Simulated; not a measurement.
# Simulated STM of Al(110)-(1x2)-Sn surface alloy

Wanted: filled- and empty-state images of Al(110)-(1x2)-Sn surface alloy.

Method: plane-wave DFT, PBE, built-in PAW, in the first sound run; inputs show where later runs differ.

### Step 1. The starting structure

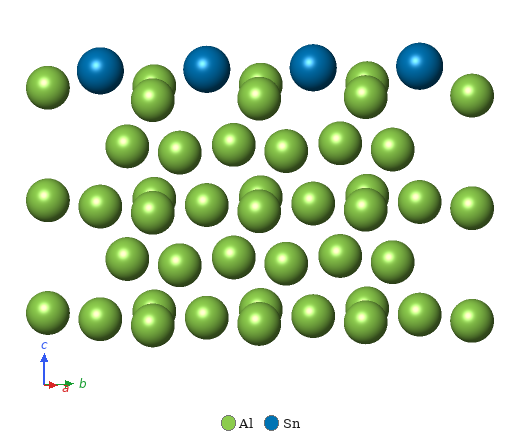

Start, viewed from the side, with the c axis up; aluminium green, tin blue. 1×3×1 cells are drawn. Some periodic images of atoms are drawn too.

The cell holds 10 atoms: 9 Al and 1 Sn. Its edges and angles: a = 8.100 Å, b = 2.864 Å, c = 23.316 Å, α = 90.0°, β = 90.0°, γ = 90.0°. Vacuum lies along c.

Coordinates:

```cif
data_structure
_symmetry_space_group_name_H-M 'P 1'
_symmetry_Int_Tables_number 1
_cell_length_a 8.1000
_cell_length_b 2.8638
_cell_length_c 23.3156
_cell_angle_alpha 90.000
_cell_angle_beta 90.000
_cell_angle_gamma 90.000
_cell_volume 540.84
loop_
_atom_site_label
_atom_site_type_symbol
_atom_site_fract_x
_atom_site_fract_y
_atom_site_fract_z
_atom_site_occupancy
Al1 Al 0.00000 0.00000 0.36456 1
Al2 Al 0.50000 0.00000 0.36456 1
Al3 Al 0.25000 0.50000 0.42598 1
Al4 Al 0.75000 0.50000 0.42598 1
Al5 Al 0.00000 0.00000 0.48739 1
Al6 Al 0.50000 0.00000 0.48739 1
Al7 Al 0.25000 0.50000 0.54880 1
Al8 Al 0.75000 0.50000 0.54880 1
Al9 Al 0.00000 0.00000 0.61022 1
Sn10 Sn 0.50000 0.00000 0.63544 1
```

### Step 2. Relaxation

The structure is relaxed first, because levels and dipoles at a surface follow the positions of the outer atoms.

Input file input.yaml:

```yaml
crystal:
  lattice:
    - [8.1, 0.0, 0.0]
    - [0.0, 2.8637824638, 0.0]
    - [0.0, 0.0, 23.3155649276]
  atoms:
    - { symbol: Al, position: [0.0, 0.0, 0.3645633304] }
    - { symbol: Al, position: [0.5, 0.0, 0.3645633304] }
    - { symbol: Al, position: [0.25, 0.5, 0.4259768641] }
    - { symbol: Al, position: [0.75, 0.5, 0.4259768641] }
    - { symbol: Al, position: [0.0, 0.0, 0.4873903977] }
    - { symbol: Al, position: [0.5, 0.0, 0.4873903977] }
    - { symbol: Al, position: [0.25, 0.5, 0.5488039314] }
    - { symbol: Al, position: [0.75, 0.5, 0.5488039314] }
    - { symbol: Al, position: [0.0, 0.0, 0.6102174651] }
    - { symbol: Sn, position: [0.5, 0.0, 0.6354366696] }
kpoints:
  mp_grid: { grid: [4, 10, 1] }
hamiltonian:
  xc: pbe
scf:
  occupations: { method: fermi_dirac, width: 0.1 }
  convergence: { dr2_threshold: 1.0e-08 }
efield:
  axis: 3
  dipole_correction: true
  ramp_position: 0.97
  ramp_width: 0.06
relax:
  f_tol: 0.015
  max_steps: 90
  constraints: [{ sites: [0, 1, 2, 3] }]
output:
  write_potential: true
  write_density: true
  volumetric_format: npy
```

On the command line:

```sh
dft run input.yaml --threads 2 --pin off --max-ram 3072MiB --backend cpu --events-out ev --progress --plain --runs-dir out
```

Numbers of over 12 decimals in the logs are rounded to 6 here.

The log of the run:

```text
Engine: dft, aarch64-unknown-linux-gnu
Pseudopotentials: kind: paw
Pseudopotential: Al, paw, valence charge 3, recommended cutoff 420 eV (normal), Al.paw
Pseudopotential: Sn, paw, valence charge 14, recommended cutoff 420 eV (normal), Sn.paw
Functional definition: PBE
  parameter kappa = 0.804
  parameter beta = 0.066725
  exchange = pbe_x(kappa = kappa, mu = beta*pi^2/3)
  correlation = pbe_c(beta = beta)
Crystal: 10 atoms, lattice volume = 540.843 Å³
Basis set: ecut = 420 eV, 10603 PW (Γ), exchange–correlation on 120×40×320 points (8 copies of the dense FFT grid, shifted against one another)
Bands: 31, of which v1, the nominal top of the filled ones, is band 21 counted from 1 (20 counted from 0)
Symmetry: 4 space group operations
Space group: Pmm2 (ITA 25), of the structure as read, at distance tolerance 8.1e-5 Å
k-points: 18 of 40
Non-local potential: Al, projectors of the file, l = 0: 2, l = 1: 2, l = 2: 1
Non-local potential: Sn, projectors of the file, l = 0: 2, l = 1: 2, l = 2: 2, l = 3: 2
PAW form: soft (Blöchl's): semilocal exchange-correlation on the pseudo side does not see the compensation charge
PAW one-centre angular grid: Al, 110 points (default); XC on 64 Gauss nodes
PAW one-centre angular grid: Sn, 590 points (default); XC on 64 Gauss nodes
Initial density: superposition of atomic densities (neutral atoms: chi_scale 0, normalization atom), corrected by the library's trained network
Initial wavefunctions: pseudopotential atomic-orbital guess
Functional: x = pbe(κ = 0.804, μ = 0.219515), c = pbe(β = 0.066725)
SCF iter   1: F=—  HF=-10859.005287 eV  |F-HF|=—  |Δ(HF+E_count)|=         —  Δρ=1.36e-3  dr2=7.86e-2  ethr=1.77e-3  p=-0.007 e·Å  D=-2.28e-3 V/Å  ΔV_dip=0.05 eV  dr2_dipole=1.43e-2  V_vac-E_F(+/−)=3.99/3.94 eV  ⟨swp⟩=11.0  Hψ=3507  notcnv=0
efield: sawtooth ramp at fractional position 0.9700 (set: `efield.ramp_position`, or a place that a band, a saddle search or an elastic batch's reference lends), width 0.0600; the density the first Hamiltonian is built on has a dipole p = -0.007 e·Å; the dipole correction subtracts the counter field D = -2.28e-3 V/Å, which shifts the + side's vacuum level by +0.05 eV against the − side's; the planar-averaged density in the ramp window peaks in size at 1.0e-5 e/Å³
preconditioner: auto → LDOS  [metal: Δε(μ)=0.018 eV  Ē_g=6.130 eV  σ=0.100 eV  W_gap=0.05  n_scr=48 (ndim 8)  ℏωp=8.9 eV  f_vac=0.546  D(μ)=5.24/eV (n_scr^D=22)  β→1.0]
SCF iter   2: F=—  HF=-10859.000777 eV  |F-HF|=—  |Δ(HF+E_count)|=   4.51e-3  Δρ=3.91e-4  dr2=2.54e-3  ethr=1.92e-4  p=0.004 e·Å  D=1.29e-3 V/Å  ΔV_dip=-0.03 eV  dr2_dipole=1.38e-4  V_vac-E_F(+/−)=4.00/4.03 eV  ⟨swp⟩=2.1  Hψ=822  notcnv=0  defer=8
SCF iter   3: F=—  HF=-10859.001034 eV  |F-HF|=—  |Δ(HF+E_count)|=   2.57e-4  Δρ=1.47e-4  dr2=4.19e-4  ethr=6.19e-6  p=0.005 e·Å  D=1.62e-3 V/Å  ΔV_dip=-0.04 eV  dr2_dipole=1.06e-6  V_vac-E_F(+/−)=4.00/4.04 eV  ⟨swp⟩=2.7  Hψ=1107  notcnv=0  defer=8
SCF iter   4: F=—  HF=-10859.001013 eV  |F-HF|=—  |Δ(HF+E_count)|=   2.12e-5  Δρ=5.72e-5  dr2=4.78e-5  ethr=1.02e-6  p=0.005 e·Å  D=1.53e-3 V/Å  ΔV_dip=-0.04 eV  dr2_dipole=2.05e-6  V_vac-E_F(+/−)=4.00/4.04 eV  ⟨swp⟩=2.1  Hψ=921  notcnv=0  defer=8
SCF iter   5: F=—  HF=-10859.001315 eV  |F-HF|=—  |Δ(HF+E_count)|=   3.02e-4  Δρ=2.16e-5  dr2=6.85e-6  ethr=1.16e-7  p=0.005 e·Å  D=1.63e-3 V/Å  ΔV_dip=-0.04 eV  dr2_dipole=1.30e-7  V_vac-E_F(+/−)=4.00/4.04 eV  ⟨swp⟩=2.1  Hψ=937  notcnv=0  defer=8
SCF iter   6: F=—  HF=-10859.001295 eV  |F-HF|=—  |Δ(HF+E_count)|=   2.07e-5  Δρ=4.80e-6  dr2=5.03e-7  ethr=1.67e-8  p=0.005 e·Å  D=1.65e-3 V/Å  ΔV_dip=-0.04 eV  dr2_dipole=2.59e-8  V_vac-E_F(+/−)=4.00/4.04 eV  ⟨swp⟩=2.0  Hψ=947  notcnv=0  defer=8
SCF iter   7: F=—  HF=-10859.001295 eV  |F-HF|=—  |Δ(HF+E_count)|=   1.87e-7  Δρ=1.55e-6  dr2=3.70e-8  ethr=1.23e-9  p=0.005 e·Å  D=1.66e-3 V/Å  ΔV_dip=-0.04 eV  dr2_dipole=1.02e-9  V_vac-E_F(+/−)=4.00/4.04 eV  ⟨swp⟩=2.6  Hψ=839  notcnv=0  defer=8
SCF iter   8: F=-10859.001295 eV  HF=-10859.001295 eV  |F-HF|=4.93e-9  |Δ(HF+E_count)|=   3.18e-8  Δρ=3.62e-7  dr2=1.56e-9  ethr=2.44e-11  p=0.005 e·Å  D=1.67e-3 V/Å  ΔV_dip=-0.04 eV  dr2_dipole=1.32e-11  V_vac-E_F(+/−)=4.00/4.04 eV  ⟨swp⟩=10.3  Hψ=3856  notcnv=0
SCF 1 converged in 8 iterations: F = -10859.001295 eV  dr2 = 1.56e-9
  greatest PAW one-centre occupation: 0.991 electrons in one spin orbital (limit 2), on the Sn atom at site 9 (counted from 0), in its partial waves of l = 2
relax step   1: F+E_penalty+E_count = -10859.00129499 eV  Δ(F+E_penalty+E_count) = +0.000e0 eV  max|allowed force component| = 4.105e-1 eV/Å  Δτ_max = 0.0000 Å  (8 SCF iters, accepted)
Initial density: handed on by an earlier stage of this run
Initial wavefunctions: those handed on with the density
iter 1 solved again at ethr=2.24e-4 eV; its pass at ethr=3.10e-3 eV (dr2=9.18e-2 eV) is discarded
SCF iter   1: F=—  HF=-10859.088946 eV  |F-HF|=—  |Δ(HF+E_count)|=         —  Δρ=1.88e-3  dr2=9.54e-2  ethr=2.24e-4  p=0.005 e·Å  D=1.67e-3 V/Å  ΔV_dip=-0.04 eV  dr2_dipole=8.55e-3  V_vac-E_F(+/−)=4.00/4.04 eV  ⟨swp⟩=1.4  Hψ=2801  notcnv=0  defer=9
efield: sawtooth ramp at fractional position 0.9700 (set: `efield.ramp_position`, or a place that a band, a saddle search or an elastic batch's reference lends), width 0.0600; the density the first Hamiltonian is built on has a dipole p = 0.005 e·Å; the dipole correction subtracts the counter field D = 1.67e-3 V/Å, which shifts the + side's vacuum level by -0.04 eV against the − side's; the planar-averaged density in the ramp window peaks in size at 9.4e-8 e/Å³
preconditioner: auto → LDOS  [metal: Δε(μ)=0.081 eV  Ē_g=6.213 eV  σ=0.100 eV  W_gap=0.19  n_scr=48 (ndim 8)  ℏωp=8.9 eV  f_vac=0.552  D(μ)=4.76/eV (n_scr^D=22)  β→1.0]
SCF iter   2: F=—  HF=-10859.078593 eV  |F-HF|=—  |Δ(HF+E_count)|=   1.04e-2  Δρ=9.41e-4  dr2=1.07e-2  ethr=2.24e-4  p=0.004 e·Å  D=1.44e-3 V/Å  ΔV_dip=-0.03 eV  dr2_dipole=2.30e-5  V_vac-E_F(+/−)=3.98/4.01 eV  ⟨swp⟩=2.8  Hψ=1036  notcnv=0  defer=9
SCF iter   3: F=—  HF=-10859.077549 eV  |F-HF|=—  |Δ(HF+E_count)|=   1.04e-3  Δρ=3.92e-4  dr2=2.50e-3  ethr=2.60e-5  p=0.002 e·Å  D=8.30e-4 V/Å  ΔV_dip=-0.02 eV  dr2_dipole=4.71e-6  V_vac-E_F(+/−)=3.99/4.01 eV  ⟨swp⟩=2.0  Hψ=959  notcnv=0  defer=9
SCF iter   4: F=—  HF=-10859.077003 eV  |F-HF|=—  |Δ(HF+E_count)|=   5.46e-4  Δρ=7.81e-5  dr2=1.39e-4  ethr=6.11e-6  p=0.003 e·Å  D=1.12e-3 V/Å  ΔV_dip=-0.03 eV  dr2_dipole=7.71e-6  V_vac-E_F(+/−)=3.98/4.01 eV  ⟨swp⟩=2.1  Hψ=898  notcnv=0  defer=9
[...]
SCF iter   3: F=—  HF=-10859.080508 eV  |F-HF|=—  |Δ(HF+E_count)|=   1.64e-5  Δρ=5.19e-5  dr2=3.50e-5  ethr=6.41e-7  p=0.004 e·Å  D=1.31e-3 V/Å  ΔV_dip=-0.03 eV  dr2_dipole=1.02e-6  V_vac-E_F(+/−)=3.97/4.00 eV  ⟨swp⟩=2.0  Hψ=936  notcnv=0  defer=10
SCF iter   4: F=—  HF=-10859.080833 eV  |F-HF|=—  |Δ(HF+E_count)|=   3.24e-4  Δρ=1.81e-5  dr2=3.36e-6  ethr=8.53e-8  p=0.004 e·Å  D=1.33e-3 V/Å  ΔV_dip=-0.03 eV  dr2_dipole=6.01e-8  V_vac-E_F(+/−)=3.97/4.00 eV  ⟨swp⟩=2.0  Hψ=939  notcnv=0  defer=10
SCF iter   5: F=—  HF=-10859.080816 eV  |F-HF|=—  |Δ(HF+E_count)|=   1.74e-5  Δρ=5.16e-6  dr2=3.85e-7  ethr=8.18e-9  p=0.004 e·Å  D=1.33e-3 V/Å  ΔV_dip=-0.03 eV  dr2_dipole=5.82e-8  V_vac-E_F(+/−)=3.97/4.00 eV  ⟨swp⟩=2.0  Hψ=955  notcnv=0  defer=10
SCF iter   6: F=—  HF=-10859.080816 eV  |F-HF|=—  |Δ(HF+E_count)|=   1.05e-7  Δρ=1.61e-6  dr2=3.34e-8  ethr=9.40e-10  p=0.004 e·Å  D=1.35e-3 V/Å  ΔV_dip=-0.03 eV  dr2_dipole=4.58e-11  V_vac-E_F(+/−)=3.97/4.00 eV  ⟨swp⟩=2.0  Hψ=929  notcnv=0  defer=10
SCF iter   7: F=-10859.080816 eV  HF=-10859.080816 eV  |F-HF|=9.88e-9  |Δ(HF+E_count)|=   2.54e-8  Δρ=5.04e-7  dr2=2.59e-9  ethr=2.44e-11  p=0.004 e·Å  D=1.35e-3 V/Å  ΔV_dip=-0.03 eV  dr2_dipole=3.45e-11  V_vac-E_F(+/−)=3.97/4.00 eV  ⟨swp⟩=10.0  Hψ=3818  notcnv=0
SCF 3 converged in 7 iterations: F = -10859.080816 eV  dr2 = 2.59e-9
relax step   3: F+E_penalty+E_count = -10859.08081573 eV  Δ(F+E_penalty+E_count) = -3.504e-3 eV  max|allowed force component| = 2.414e-2 eV/Å  Δτ_max = 0.0492 Å  (7 SCF iters, accepted)
SCF iter   1: F=—  HF=-10859.080821 eV  |F-HF|=—  |Δ(HF+E_count)|=         —  Δρ=1.19e-4  dr2=5.86e-4  ethr=2.18e-6  p=0.004 e·Å  D=1.35e-3 V/Å  ΔV_dip=-0.03 eV  dr2_dipole=6.60e-5  V_vac-E_F(+/−)=3.97/4.00 eV  ⟨swp⟩=2.3  Hψ=1335  notcnv=0  defer=9
efield: sawtooth ramp at fractional position 0.9700 (set: `efield.ramp_position`, or a place that a band, a saddle search or an elastic batch's reference lends), width 0.0600; the density the first Hamiltonian is built on has a dipole p = 0.004 e·Å; the dipole correction subtracts the counter field D = 1.35e-3 V/Å, which shifts the + side's vacuum level by -0.03 eV against the − side's; the planar-averaged density in the ramp window peaks in size at 1.2e-7 e/Å³
preconditioner: auto → LDOS  [metal: Δε(μ)=0.099 eV  Ē_g=6.217 eV  σ=0.100 eV  W_gap=0.24  n_scr=48 (ndim 8)  ℏωp=8.9 eV  f_vac=0.553  D(μ)=4.75/eV (n_scr^D=22)  β→1.0]
SCF iter   2: F=—  HF=-10859.080748 eV  |F-HF|=—  |Δ(HF+E_count)|=   7.24e-5  Δρ=6.85e-5  dr2=7.78e-5  ethr=1.43e-6  p=0.004 e·Å  D=1.43e-3 V/Å  ΔV_dip=-0.03 eV  dr2_dipole=2.37e-6  V_vac-E_F(+/−)=3.97/4.00 eV  ⟨swp⟩=2.4  Hψ=899  notcnv=0  defer=10
SCF iter   3: F=—  HF=-10859.081079 eV  |F-HF|=—  |Δ(HF+E_count)|=   3.30e-4  Δρ=2.15e-5  dr2=1.12e-5  ethr=1.90e-7  p=0.004 e·Å  D=1.46e-3 V/Å  ΔV_dip=-0.03 eV  dr2_dipole=1.33e-7  V_vac-E_F(+/−)=3.97/4.00 eV  ⟨swp⟩=2.3  Hψ=909  notcnv=0  defer=10
SCF iter   4: F=—  HF=-10859.081077 eV  |F-HF|=—  |Δ(HF+E_count)|=   1.75e-6  Δρ=5.14e-6  dr2=8.45e-7  ethr=2.73e-8  p=0.004 e·Å  D=1.45e-3 V/Å  ΔV_dip=-0.03 eV  dr2_dipole=9.84e-8  V_vac-E_F(+/−)=3.97/4.00 eV  ⟨swp⟩=2.2  Hψ=937  notcnv=0  defer=10
SCF iter   5: F=—  HF=-10859.081058 eV  |F-HF|=—  |Δ(HF+E_count)|=   1.84e-5  Δρ=1.29e-6  dr2=2.84e-8  ethr=2.06e-9  p=0.004 e·Å  D=1.46e-3 V/Å  ΔV_dip=-0.03 eV  dr2_dipole=2.07e-9  V_vac-E_F(+/−)=3.97/4.00 eV  ⟨swp⟩=2.8  Hψ=960  notcnv=0  defer=10
SCF iter   6: F=-10859.081059 eV  HF=-10859.081059 eV  |F-HF|=8.01e-9  |Δ(HF+E_count)|=   3.70e-8  Δρ=3.96e-7  dr2=1.67e-9  ethr=2.44e-11  p=0.004 e·Å  D=1.45e-3 V/Å  ΔV_dip=-0.03 eV  dr2_dipole=6.04e-12  V_vac-E_F(+/−)=3.97/4.00 eV  ⟨swp⟩=9.8  Hψ=3726  notcnv=0
SCF 4 converged in 6 iterations: F = -10859.081059 eV  dr2 = 1.67e-9
relax step   4: F+E_penalty+E_count = -10859.08105851 eV  Δ(F+E_penalty+E_count) = -2.428e-4 eV  max|allowed force component| = 5.947e-3 eV/Å  Δτ_max = 0.0067 Å  (6 SCF iters, accepted)
NSCF: frozen V_eff on 18 k-points
the band table was solved once a step of the walk had ended and its energy, with any forces and stress, was formed, with the checks that follow a solve (3677 applications of the Hamiltonian). They found nothing against the state; the energy, forces and stress were not computed again (output.eigenvalues in the input reference)
WARN: The output density's exchange-correlation potential varies sharply where the density is thin. Do not read a vacuum level from v_tot or v_xc, or from such a field of the output density. On a cell that repeats whose density bears no net charge and no dipole along the vacuum's axis use v_es (v_loc + v_h of the components); under efield.dipole_correction with no amplitude use v_es + v_field, which holds any externa [...]
SCF converged after 6 iterations
Free energy (F): -10859.081059 eV
Harris-Foulkes:  -10859.081059 eV  (|F-HF|=8.01e-9)
Internal energy: -10858.923439 eV  (E = F + TS)
E sigma→0 (E₀):  -10859.002249 eV
Entropy (-TS):   -0.157619 eV (-15.762 meV/atom)
Fermi energy:    0.107252 eV
Dipole field:    D = 0.001456 V/Å  (p = 0.004353 e·Å, saw-weighted, corrected)
Work function:   Φ+ = 3.9708 eV   Φ− = 4.0047 eV
Levels:          The Fermi level and band energies are counted from a zero that moves with the ramp; work functions are not
--- Per-component energies (eV) ---
  E_band       = -340.502393
  E_kinetic    = 380.073409
  E_local      = -12650.142534  (includes V_loc(G=0)·N_el)
  E_nonlocal   = 61.858187
  E_hartree    = 6300.815797
  E_xc         = -733.633805
  E_vxc        = -347.686511  (∫ρ·V_xc dr)
  E_paw        = -8340.847238  (= ΣΔE_a)
  E_vpaw       = -386.202840  (= ΣTr[D̂ρ^β])
  E_aug_tail   = -0.000020  (compensation charges beyond the density's cutoff)
  E_efield     = 0.000003  (sawtooth field / dipole correction)
  E_vefield    = -0.035098  (∫n·V_field dr)
  E_ewald      = 4122.952761
  E_smearing   = -0.157619  (= −TS)
  E_closure    = 0.000000  (closes the sum)
  Σ components = -10859.081059   (vs F -10859.081059, Δ=0.00e0)
--- Forces (eV/Å), atoms counted from 1 ---
  atom   1  Al     0.00000000     0.00000000     0.21178354
  atom   2  Al     0.00000000     0.00000000     0.20013459
  atom   3  Al     0.15164842     0.00000000    -0.20588876
  atom   4  Al    -0.15164842     0.00000000    -0.20588876
  atom   5  Al     0.00000000     0.00000000    -0.00594725
  atom   6  Al     0.00000000     0.00000000     0.00454071
  atom   7  Al     0.00121133     0.00000000    -0.00101090
  atom   8  Al    -0.00121133     0.00000000    -0.00101090
  atom   9  Al     0.00000000     0.00000000     0.00411726
  atom  10  Sn     0.00000000     0.00000000    -0.00082967
  max |Σ_I F_I| component: 1.34e-7 eV/Å
--- Band table (eV; the first three rows and the last of 18) ---
  k-point 0: bands = [... 17 lower, -1.1039, -0.8890, -0.8754, -0.1873, 0.4297, 0.8752, 1.5925, 1.8018, ... 6 higher]
  k-point 1: bands = [... 17 lower, -0.9390, -0.7112, -0.6998, -0.0170, 0.5955, 1.0417, 1.7645, 1.9611, ... 6 higher]
  k-point 2: bands = [... 17 lower, -0.5342, -0.1861, -0.1823, 0.4899, 0.8184, 1.1310, 1.4875, 2.1460, ... 6 higher]
  k-point 17: bands = [... 17 lower, -1.0562, -1.0236, -0.9643, -0.9033, -0.1448, 0.1776, 0.3812, 0.7653, ... 6 higher]
--- Relaxed structure (4 steps of the walk, 4 accepted, 0 SCFs on fresh bases) ---
  F+E_penalty+E_count = -10859.08105851 eV   max|allowed force component| = 5.947e-3 eV/Å
  atoms:
    - { symbol: Al, position: [0.0, 0.0, 0.364563] }
    - { symbol: Al, position: [0.500000, 0.0, 0.364563] }
    - { symbol: Al, position: [0.250000, 0.5, 0.425977] }
    - { symbol: Al, position: [0.75, 0.5, 0.425977] }
    - { symbol: Al, position: [0.0, 0.0, 0.486307] }
    - { symbol: Al, position: [0.500000, 0.0, 0.487727] }
    - { symbol: Al, position: [0.253448, 0.5, 0.549316] }
    - { symbol: Al, position: [0.746552, 0.5, 0.549316] }
    - { symbol: Al, position: [0.0, 0.0, 0.605244] }
    - { symbol: Sn, position: [0.500000, 0.0, 0.625493] }
```

It took 43 s on 2 threads of Arm Neoverse V2, shared host; peak memory 0.72 GiB.

The steps of the relaxation:

```
step  energy less that of the first step (eV)  largest force component (eV/Å)
   1                                   0.0000                          0.4105
   2                                  -0.0760                          0.0828
   3                                  -0.0795                          0.0241
   4                                  -0.0798                          0.0059
```

The run keeps the 4 symmetry operations that it works with, so distortions that break them were not tested.

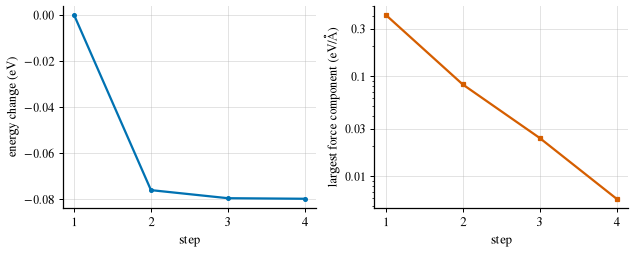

Energy and largest force along the relaxation.

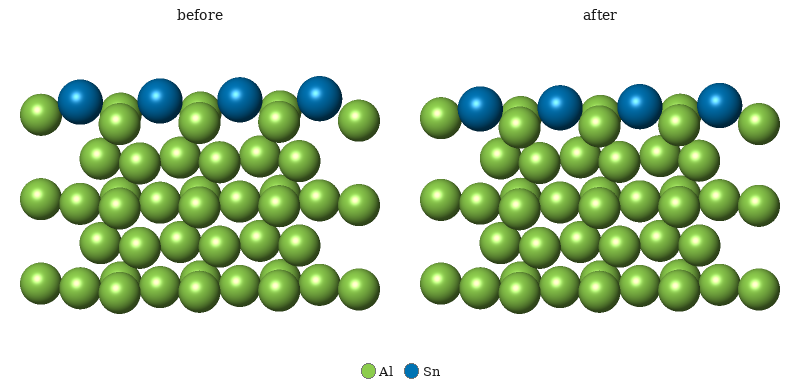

Before and after, at one scale.

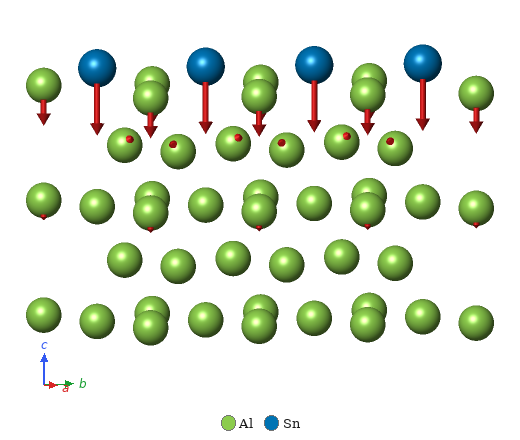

Displacements in the relaxation, exaggerated; the longest in the cell stands for 0.23 Å. 1×3×1 cells are drawn. Some periodic images of atoms are drawn too.

The atoms that moved most (Å):

```csv
atom,dx,dy,dz,length
Sn10,0.000,0.000,-0.232,0.232
Al9,0.000,0.000,-0.116,0.116
Al7,0.028,0.000,0.012,0.030
Al8,-0.028,0.000,0.012,0.030
Al5,0.000,0.000,-0.025,0.025
Al6,0.000,0.000,0.008,0.008
```

This step gave:

- energy at zero smearing: -10859.0022 eV
- work function, upper face: 3.971 eV
- work function, lower face: 4.005 eV
- dipole along the normal: 0.004353 e·Å
- step between the vacuum levels: -0.03395 eV

The relaxation took 4 steps and lowered the energy by 0.080 eV; the largest force on the free atoms ends at 0.0059 eV/Å.

The work function of the upper face is 3.97 eV.

(Part 1 of 3 ends here.)

[Logs are printed without paths, hosts, clocks, repeated set-up lines and the standing remarks that a program may print on its own settings, such as how far it seeks lower states.]

[Hosts, paths, dates, database ids (printed as entryN), source tags and the programs' standing remarks are cut or masked in the printed files.]
